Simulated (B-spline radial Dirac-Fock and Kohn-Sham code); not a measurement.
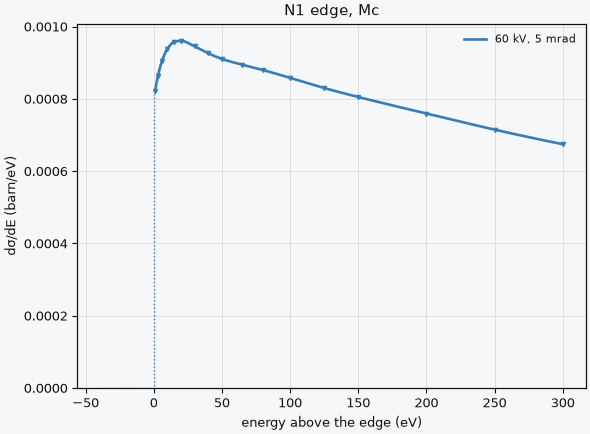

Energy-differential cross section of an inner-shell edge in electron energy loss, for the beam voltage and collection angle in the key. System: neutral Mc, N1 (4s) edge at 3365.6 eV (a computed orbital energy). Method: the first Born approximation on oscillator strengths in a Dirac–Hartree–Slater potential with a Latter tail, continuum alone (no white lines or fine structure) (computed with a B-spline radial code).

### What shape has the edge at 60 kV, 5 mrad?

A delayed maximum about 20 eV above the edge.

### What partial cross section goes with a 100 eV window at 60 kV, 5 mrad?

0.0907 barn.
